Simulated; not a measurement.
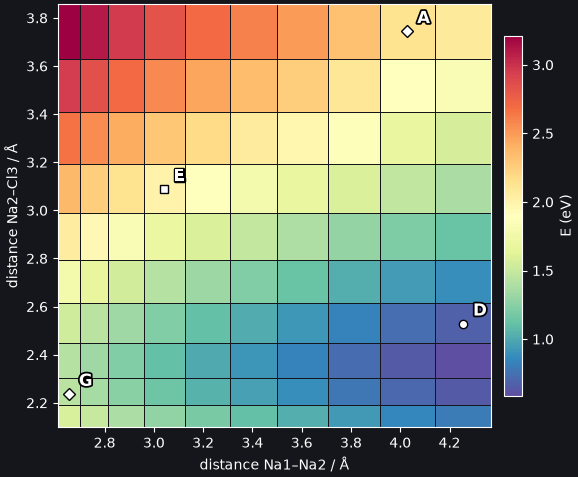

The system Na⁺ + NaCl. The first coordinate is: distance Na1–Na2; the second: distance Na2–Cl3. Nothing is relaxed (the angle Na1–Na2–Cl3 is fixed at 120 degrees). Grid: 10 × 10 points. Energies are in eV, from Na with charge +1 far from the relaxed NaCl (each part in its own basis). The D4 coefficients can switch as the alkali atoms part, which puts small steps into the map. Method: RKS B3LYP-D4/def2-SVPD.

The picture shows one coloured cell a grid point, lettered points.

Rank the lettered points by energy, lowest first.

Answer. D (0.68 eV), G (1.45 eV), E (2.00 eV), A (2.14 eV).

Timing: the run behind this (3 atoms in its input) took 5.8 min of wall time on one thread of Arm Neoverse V2. The host was shared, so the time is rough. The program was a development build.
